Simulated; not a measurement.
## Geometry relaxation of SiO$_{2}$ (charge −1)

System: SiO$_{2}$, charge −1, multiplicity 2.
Method: B3LYP/def2-SVP, UKS.

The geometry comes from this level: PBE0-D4/def2-TZVP.

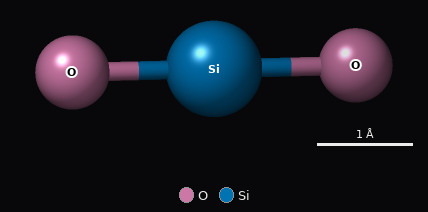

*The input geometry (ball-and-stick view, seen at a tilt).*

## Input file
```yaml
crystal:
  periodic: [false, false, false]
  atoms:
    - {symbol: O, position_ang: [0.697730, 1.229600, 0.518760]}
    - {symbol: Si, position_ang: [-0.000010, 0.000000, -0.000000]}
    - {symbol: O, position_ang: [-0.697730, -1.229610, -0.518760]}
basis:
  gaussian:
    orbitals: def2-SVP
total_charge: -1
magnetization:
  spin_polarized: true
  initial_magnetization: 1
hamiltonian:
  xc: {name: B3LYP}
relax: {}
```

Launch command:
```bash
dft run run.yaml --threads 1 --pin off --max-ram 3480MiB --events-out events.jsonl --progress --plain --runs-dir runs
```

## Output
```
The last accepted step is kept in runs//last_step.txt (removed where the run ends without a failure and the disk answers)
Functional definition: B3LYP
  name "B3LYP"
  parameter a0 = 0.2
  parameter ax = 0.72
  parameter ac = 0.81
  exchange = (1 - a0 - ax)*slater_x + ax*b88_x + a0*exact_x
  correlation = (1 - ac)*vwn_rpa_c + ac*lyp_c
449 factors; integrals over basis functions are off by at most 3.4e-4 eV
mean field evaluation 1: about -11964.4568 eV, gradient 2.2e1 eV
mean field evaluation 2: about -11956.5503 eV, gradient 5.1e1 eV
mean field evaluation 4: about -11966.5040 eV, gradient 2.1e-1 eV
mean field evaluation 8: about -11966.5053 eV, gradient 3.8e-3 eV
mean field -11966.50534293 eV, -439.7609601641 hartree, gradient 7.6e-6 eV, S^2 0.755463; 0 other end points of the search recorded, 0 dependent functions left out
the calculation of the forces begins
reference -11966.50552892 eV, -439.7609669989 hartree; 16, 15 occupied and 30, 31 virtual orbitals, 449 factors
relax step   1: F+E_penalty+E_count = -11966.50534293 eV  Δ(F+E_penalty+E_count) = +0.000e0 eV  max|allowed force component| = 2.626e0 eV/Å  Δτ_max = 0.0000 Å  (27 SCF iters, accepted)
these checks for a lower state are left out or cut short: starts, cluster_reference, orbital_swaps, neighbouring_geometries, increment
449 factors; integrals over basis functions are off by at most 3.5e-4 eV
mean field evaluation 16: about -11966.6223 eV, gradient 2.5e0 eV
mean field -11966.63879405 eV, -439.7658644021 hartree, gradient 2.3e-5 eV, S^2 0.755686; 0 other end points of the search recorded, 0 dependent functions left out
the calculation of the forces begins
reference -11966.63897807 eV, -439.7658711648 hartree; 16, 15 occupied and 30, 31 virtual orbitals, 449 factors
relax step   2: F+E_penalty+E_count = -11966.63879405 eV  Δ(F+E_penalty+E_count) = -1.335e-1 eV  max|allowed force component| = 1.320e0 eV/Å  Δτ_max = 0.0279 Å  (28 SCF iters, accepted)
these checks for a lower state are left out or cut short: starts, cluster_reference, orbital_swaps, neighbouring_geometries, increment
449 factors; integrals over basis functions are off by at most 3.7e-4 eV
mean field -11966.69143606 eV, -439.7677989604 hartree, gradient 4.6e-5 eV, S^2 0.755945; 0 other end points of the search recorded, 0 dependent functions left out
the calculation of the forces begins
reference -11966.69161538 eV, -439.7678055502 hartree; 16, 15 occupied and 30, 31 virtual orbitals, 449 factors
relax step   3: F+E_penalty+E_count = -11966.69143606 eV  Δ(F+E_penalty+E_count) = -5.264e-2 eV  max|allowed force component| = 4.981e-2 eV/Å  Δτ_max = 0.0352 Å  (28 SCF iters, accepted)
these checks for a lower state are left out or cut short: starts, cluster_reference, orbital_swaps, neighbouring_geometries, increment
449 factors; integrals over basis functions are off by at most 3.7e-4 eV
mean field evaluation 32: about -11966.6915 eV, gradient 6.5e-5 eV
mean field -11966.69152233 eV, -439.7678021308 hartree, gradient 6.5e-5 eV, S^2 0.755935; 0 other end points of the search recorded, 0 dependent functions left out
the calculation of the forces begins
reference -11966.69170188 eV, -439.7678087291 hartree; 16, 15 occupied and 30, 31 virtual orbitals, 449 factors
relax step   4: F+E_penalty+E_count = -11966.69152233 eV  Δ(F+E_penalty+E_count) = -8.627e-5 eV  max|allowed force component| = 1.279e-3 eV/Å  Δτ_max = 0.0014 Å  (22 SCF iters, accepted)
these checks for a lower state are left out or cut short: starts, cluster_reference, orbital_swaps, neighbouring_geometries, increment
449 factors; integrals over basis functions are off by at most 3.7e-4 eV
mean field -11966.70356451 eV, -439.7682446728 hartree, gradient 8.5e-6 eV, S^2 0.755806; 0 other end points of the search recorded, 0 dependent functions left out
the calculation of the forces begins
reference -11966.70374335 eV, -439.7682512451 hartree; 16, 15 occupied and 30, 31 virtual orbitals, 449 factors
relax step   5: F+E_penalty+E_count = -11966.70356451 eV  Δ(F+E_penalty+E_count) = -1.204e-2 eV  max|allowed force component| = 4.224e-1 eV/Å  Δτ_max = 0.0327 Å  (32 SCF iters, accepted)
these checks for a lower state are left out or cut short: starts, cluster_reference, orbital_swaps, neighbouring_geometries, increment
449 factors; integrals over basis functions are off by at most 3.6e-4 eV
mean field -11966.83825855 eV, -439.7731945875 hartree, gradient 2.3e-5 eV, S^2 0.754619; 0 other end points of the search recorded, 0 dependent functions left out
the calculation of the forces begins
reference -11966.83843769 eV, -439.7732011705 hartree; 16, 15 occupied and 30, 31 virtual orbitals, 449 factors
relax step   6: F+E_penalty+E_count = -11966.83825855 eV  Δ(F+E_penalty+E_count) = -1.347e-1 eV  max|allowed force component| = 1.228e0 eV/Å  Δτ_max = 0.0893 Å  (31 SCF iters, accepted)
these checks for a lower state are left out or cut short: starts, cluster_reference, orbital_swaps, neighbouring_geometries, increment
449 factors; integrals over basis functions are off by at most 3.2e-4 eV
mean field -11967.12459376 eV, -439.7837172123 hartree, gradient 1.1e-5 eV, S^2 0.753454; 0 other end points of the search recorded, 0 dependent functions left out
the calculation of the forces begins
reference -11967.12476960 eV, -439.7837236743 hartree; 16, 15 occupied and 30, 31 virtual orbitals, 449 factors
relax step   7: F+E_penalty+E_count = -11967.12459376 eV  Δ(F+E_penalty+E_count) = -2.863e-1 eV  max|allowed force component| = 1.098e0 eV/Å  Δτ_max = 0.1325 Å  (32 SCF iters, accepted)
these checks for a lower state are left out or cut short: starts, cluster_reference, orbital_swaps, neighbouring_geometries, increment
449 factors; integrals over basis functions are off by at most 2.9e-4 eV
mean field -11967.21838941 eV, -439.7871641388 hartree, gradient 3.0e-5 eV, S^2 0.754385; 0 other end points of the search recorded, 0 dependent functions left out
the calculation of the forces begins
reference -11967.21855808 eV, -439.7871703374 hartree; 16, 15 occupied and 30, 31 virtual orbitals, 449 factors
relax step   8: F+E_penalty+E_count = -11967.21838941 eV  Δ(F+E_penalty+E_count) = -9.380e-2 eV  max|allowed force component| = 1.141e0 eV/Å  Δτ_max = 0.1949 Å  (32 SCF iters, accepted)
these checks for a lower state are left out or cut short: starts, cluster_reference, orbital_swaps, neighbouring_geometries, increment
449 factors; integrals over basis functions are off by at most 2.8e-4 eV
mean field evaluation 64: about -11967.2592 eV, gradient 4.4e-3 eV
mean field -11967.25372070 eV, -439.7884625397 hartree, gradient 1.6e-5 eV, S^2 0.753404; 0 other end points of the search recorded, 0 dependent functions left out
the calculation of the forces begins
reference -11967.25389522 eV, -439.7884689532 hartree; 16, 15 occupied and 30, 31 virtual orbitals, 449 factors
relax step   9: F+E_penalty+E_count = -11967.25372070 eV  Δ(F+E_penalty+E_count) = -3.533e-2 eV  max|allowed force component| = 4.382e-1 eV/Å  Δτ_max = 0.0983 Å  (32 SCF iters, accepted)
these checks for a lower state are left out or cut short: starts, cluster_reference, orbital_swaps, neighbouring_geometries, increment
449 factors; integrals over basis functions are off by at most 2.8e-4 eV
mean field -11967.26828240 eV, -439.7889976725 hartree, gradient 1.7e-5 eV, S^2 0.753620; 0 other end points of the search recorded, 0 dependent functions left out
the calculation of the forces begins
reference -11967.26845478 eV, -439.7890040074 hartree; 16, 15 occupied and 30, 31 virtual orbitals, 449 factors
relax step  10: F+E_penalty+E_count = -11967.26828240 eV  Δ(F+E_penalty+E_count) = -1.456e-2 eV  max|allowed force component| = 1.291e-1 eV/Å  Δτ_max = 0.0387 Å  (31 SCF iters, accepted)
these checks for a lower state are left out or cut short: starts, cluster_reference, orbital_swaps, neighbouring_geometries, increment
449 factors; integrals over basis functions are off by at most 2.8e-4 eV
mean field -11967.26888580 eV, -439.7890198468 hartree, gradient 1.5e-5 eV, S^2 0.753621; 0 other end points of the search recorded, 0 dependent functions left out
the calculation of the forces begins
reference -11967.26905789 eV, -439.7890261711 hartree; 16, 15 occupied and 30, 31 virtual orbitals, 449 factors
relax step  11: F+E_penalty+E_count = -11967.26888580 eV  Δ(F+E_penalty+E_count) = -6.034e-4 eV  max|allowed force component| = 3.017e-2 eV/Å  Δτ_max = 0.0066 Å  (27 SCF iters, accepted)
these checks for a lower state are left out or cut short: starts, cluster_reference, orbital_swaps, neighbouring_geometries, increment
449 factors; integrals over basis functions are off by at most 2.8e-4 eV
mean field -11967.26892480 eV, -439.7890212803 hartree, gradient 2.4e-5 eV, S^2 0.753601; 0 other end points of the search recorded, 0 dependent functions left out
the calculation of the forces begins
reference -11967.26909708 eV, -439.7890276113 hartree; 16, 15 occupied and 30, 31 virtual orbitals, 449 factors
relax step  12: F+E_penalty+E_count = -11967.26892480 eV  Δ(F+E_penalty+E_count) = -3.901e-5 eV  max|allowed force component| = 5.438e-3 eV/Å  Δτ_max = 0.0024 Å  (25 SCF iters, accepted)
449 factors; integrals over basis functions are off by at most 2.8e-4 eV
mean field evaluation 96: about -11967.2746 eV, gradient 5.0e-2 eV
```

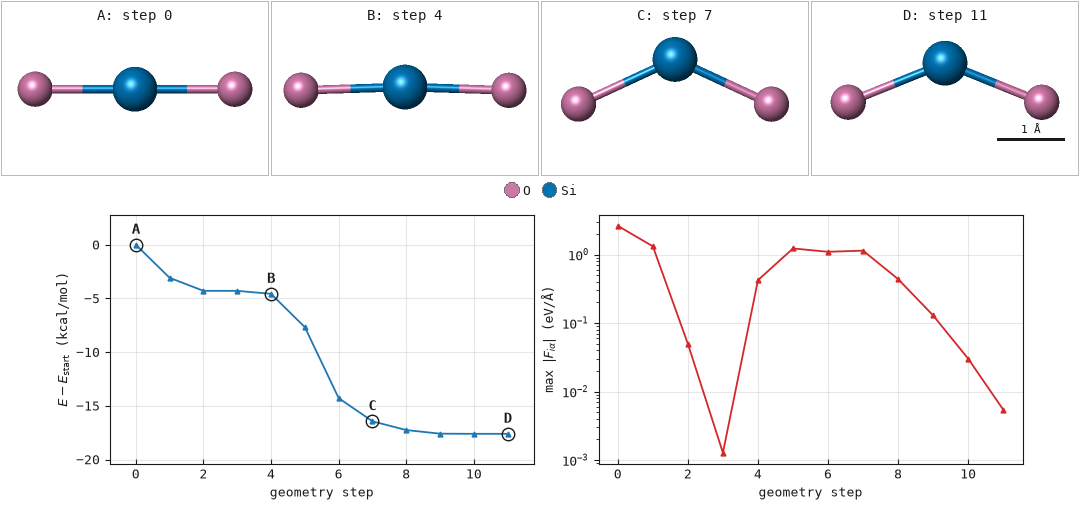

*Frames of the relaxation (ball-and-stick view, seen on its broad side) above the curves, on which the letters mark them (the first geometry is step 0 here and step 1 in the log).*

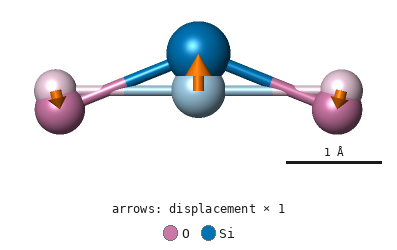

*Start (faint) and end (solid) with the displacements as orange arrows, at true length (ball-and-stick view, seen on its broad side). The two geometries are laid on each other by the best rigid fit.*

The largest move after the best rigid fit is that of Si2, 0.39 Å. By element the largest moves are Si 0.39 Å, O 0.20 Å. Distances before and after: O1–Si2 1.506 → 1.574 Å. Among the angles that change: O1–Si2–O3 180.0° → 136.0°. Over 11 geometry steps the energy falls by 17.6 kcal/mol. The largest force component goes from 2.6 to 0.0054 eV/Å. (Atoms are counted from 1 in the order of the input.)

```
mean field -11967.26892480 eV, -439.7890212803 hartree, gradient 2.4e-5 eV, S^2 0.753601; 1 other end points of the search recorded, 0 dependent functions left out
the calculation of the forces begins
reference -11967.26909708 eV, -439.7890276113 hartree; 16, 15 occupied and 30, 31 virtual orbitals, 449 factors
Total energy: -11967.26909708 eV, -439.7890276113 hartree
Atom 0 at     0.847833     1.095990     0.499515 Å, force     0.002910    -0.001185     0.000089 eV/Å
Atom 1 at    -0.343006     0.191814     0.006677 Å, force    -0.005438     0.003041     0.000106 eV/Å
Atom 2 at    -0.504838    -1.287814    -0.506192 Å, force     0.002529    -0.001857    -0.000195 eV/Å
Dipole moment:    -0.134131     0.075010     0.002611 e Å
```

## Trajectory as extended XYZ (Å, eV, eV/Å), 12 frames, from step=1 to step=12
```
3
Properties=species:S:1:pos:R:3:forces:R:3 step=1 energy=-11966.50534
O     0.6977    1.2296    0.5188    1.4901   2.6259   1.1078
Si    0.0000    0.0000    0.0000   -0.0001   0.0001   0.0000
O    -0.6977   -1.2296   -0.5188   -1.4900  -2.6260  -1.1079
3
Properties=species:S:1:pos:R:3:forces:R:3 step=2 energy=-11966.63879
O     0.7106    1.2523    0.5284    0.7491   1.3200   0.5569
Si    0.0000    0.0000    0.0000   -0.0002   0.0001   0.0000
O    -0.7106   -1.2524   -0.5284   -0.7490  -1.3201  -0.5569
3
Properties=species:S:1:pos:R:3:forces:R:3 step=3 energy=-11966.69144
O     0.7269    1.2811    0.5405   -0.0281  -0.0498  -0.0210
Si    0.0000    0.0000    0.0000   -0.0003   0.0002   0.0000
O    -0.7269   -1.2811   -0.5405    0.0284   0.0496   0.0210
3
Properties=species:S:1:pos:R:3:forces:R:3 step=4 energy=-11966.69152
O     0.7263    1.2799    0.5400    0.0009   0.0010   0.0005
Si    0.0000    0.0000    0.0000   -0.0005   0.0003   0.0000
O    -0.7262   -1.2799   -0.5400   -0.0004  -0.0013  -0.0005
3
Properties=species:S:1:pos:R:3:forces:R:3 step=5 energy=-11966.70356
O     0.7405    1.2719    0.5397    0.1935  -0.1494  -0.0173
Si   -0.0285    0.0160    0.0006   -0.4224   0.2362   0.0082
O    -0.7120   -1.2879   -0.5403    0.2289  -0.0868   0.0091
3
Properties=species:S:1:pos:R:3:forces:R:3 step=6 energy=-11966.83826
O     0.7730    1.2386    0.5341    0.6514  -0.2780   0.0157
Si   -0.1065    0.0595    0.0021   -1.2285   0.6870   0.0239
O    -0.6665   -1.2982   -0.5362    0.5771  -0.4090  -0.0396
3
Properties=species:S:1:pos:R:3:forces:R:3 step=7 energy=-11967.12459
O     0.8145    1.1776    0.5208    0.5563  -0.2937  -0.0051
Si   -0.2221    0.1242    0.0043   -1.0976   0.6138   0.0214
O    -0.5924   -1.3018   -0.5252    0.5413  -0.3201  -0.0163
3
Properties=species:S:1:pos:R:3:forces:R:3 step=8 energy=-11967.21839
O     0.8704    1.0787    0.4975   -0.9694  -0.3843  -0.2856
Si   -0.3922    0.2193    0.0076    1.1407  -0.6379  -0.0222
O    -0.4782   -1.2980   -0.5052   -0.1713   1.0222   0.3078
3
Properties=species:S:1:pos:R:3:forces:R:3 step=9 energy=-11967.25372
O     0.8380    1.1211    0.5062    0.2484  -0.0710   0.0175
Si   -0.3064    0.1714    0.0060   -0.4382   0.2451   0.0085
O    -0.5316   -1.2925   -0.5121    0.1898  -0.1741  -0.0260
3
Properties=species:S:1:pos:R:3:forces:R:3 step=10 energy=-11967.26828
O     0.8489    1.1010    0.5013   -0.0882  -0.1048  -0.0489
Si   -0.3402    0.1903    0.0066    0.0436  -0.0244  -0.0008
O    -0.5086   -1.2913   -0.5080    0.0446   0.1291   0.0498
3
Properties=species:S:1:pos:R:3:forces:R:3 step=11 energy=-11967.26889
O     0.8486    1.0948    0.4992   -0.0234  -0.0063  -0.0059
Si   -0.3451    0.1930    0.0067    0.0302  -0.0169  -0.0006
O    -0.5034   -1.2878   -0.5060   -0.0067   0.0232   0.0065
3
Properties=species:S:1:pos:R:3:forces:R:3 step=12 energy=-11967.26893
O     0.8478    1.0960    0.4995    0.0029  -0.0012   0.0001
Si   -0.3430    0.1918    0.0067   -0.0054   0.0030   0.0001
O    -0.5048   -1.2878   -0.5062    0.0025  -0.0019  -0.0002
```

## Key numbers

| quantity | value |
| --- | --- |
| outcome | converged |
| total energy | −439.789028 hartree |
| basis functions | 46 |
| largest force | 0.006 eV/Å |
| ⟨S²⟩ | 0.754 |
| SCF solution under orbital rotations | stable |
| hardware | 1 thread of Arm Neoverse V2, 24 GiB of memory available, shared host |
| wall time | 15 s |
| peak memory | 0.1 GiB |
